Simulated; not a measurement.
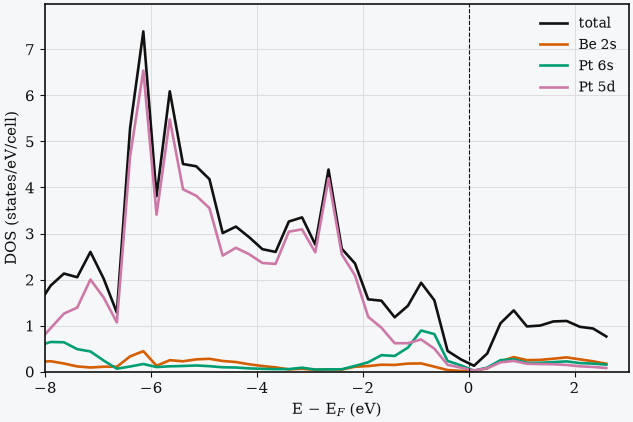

Density of states. Energies are counted from the Fermi level. The partial curves are projected on Löwdin-orthogonalised atomic shells; they sum to less than the total at higher energies, where shells without a projector contribute.

Calculation on BePt, space group P6_3mc, 4 atoms in the cell, a structure borrowed from another compound; a = 3.08 Å, b = 3.08 Å, c = 5.01 Å, α = 90.00°, β = 90.00°, γ = 120.00°.

Method: DFT with PBE, PAW plane waves, no spin polarisation, 9×9×5 k mesh, 420 eV cutoff, Fermi-Dirac smearing of 0.012 eV.

Metal or insulator, and how many states lie at the Fermi level?

It is a metal. The density of states at the Fermi level is about 0.2 per eV and cell (mean within 0.25 eV), or 0.049 per atom.

Where is the centre of the Pt 5d band?

Over the range shown, the centre of the Pt 5d weight lies 4.5 eV below the Fermi level, and the shell is essentially full.

Which states dominate at the Fermi level?

By projected weight, the states within 0.3 eV of the Fermi level are Pt 6s (55 %) and Pt 5d (35 %); the projections cover about 75 % of the total there.

The structure was built from a prototype or by substitution, so it need not be a known phase. The cell is at 111 GPa in this functional. Spin-orbit coupling is left out, which matters for Pt.

Time and hardware: the run behind this (4 atoms in its input) took 65 s of wall time on one thread (processor not recorded). The program was a development build.
